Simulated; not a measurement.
The polonium ion Po¹⁵⁺; electrons: [Xe] 4f13 6s2 (high spin). Method: scalar-relativistic Kohn-Sham, BLYP, spin-polarised, spherical densities, finite nucleus; computed with the in-house radial solver.

```
Z 84
configuration [Xe] 4f13 6s2 5d0 6p0 7s0
relativity scalar-relativistic
functional b88,lyp
spin polarised
nucleus finite rms 5.5628 fm
c 137.035999084
```

Wanted: the radial spin density.

The curve integrates to 1 unpaired electron, held by 4f (+1). Its largest value, 2.65 electrons/bohr, lies near r = 0.33 bohr. Regions of the opposite sign are negligible.

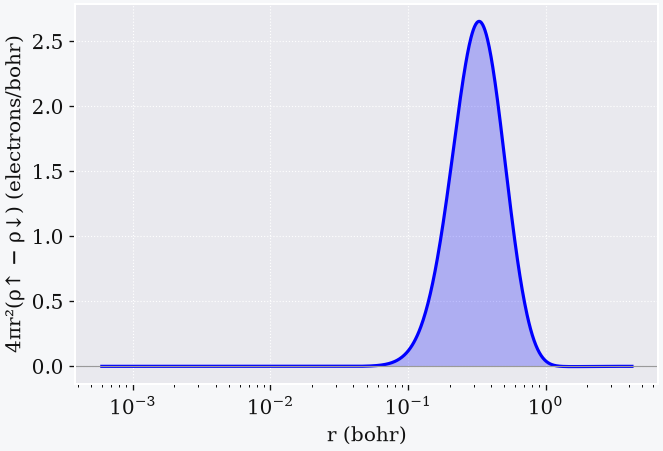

The run behind this took 0.28 s (wall time) on one thread (processor not recorded).
